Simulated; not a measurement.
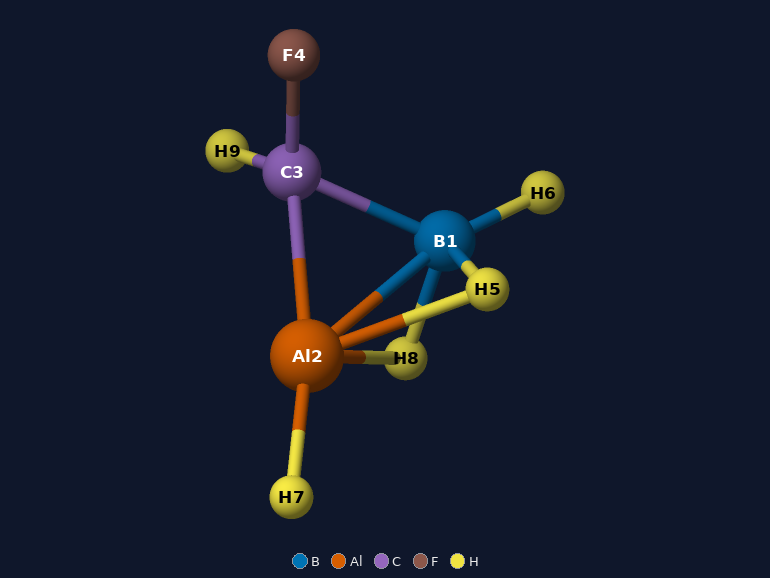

Computed geometry: PBE0-D4/def2-TZVP optimisation. No frequency run is at hand to confirm it as a minimum.

Give these bond angles: B1–C3–Al2, B1–H5–Al2, B1–H8–Al2, Al2–B1–H5, Al2–B1–H6, Al2–B1–H8, Al2–C3–F4, C3–B1–H5, C3–B1–H6, C3–B1–H8, C3–Al2–H5, F4–C3–H9.

| angle | degrees |
| --- | --- |
| B1–C3–Al2 | 69.0 |
| B1–H5–Al2 | 78.5 |
| B1–H8–Al2 | 77.5 |
| Al2–B1–H5 | 62.7 |
| Al2–B1–H6 | 167.9 |
| Al2–B1–H8 | 63.9 |
| Al2–C3–F4 | 119.8 |
| C3–B1–H5 | 105.0 |
| C3–B1–H6 | 129.7 |
| C3–B1–H8 | 99.6 |
| C3–Al2–H5 | 76.6 |
| F4–C3–H9 | 109.3 |

A run of the PBE0-D4/def2-TZVP calculation behind this (9 atoms in its input) took 27 s on 2 threads of Arm Neoverse V2. The host was shared with other jobs. The program was a development build.
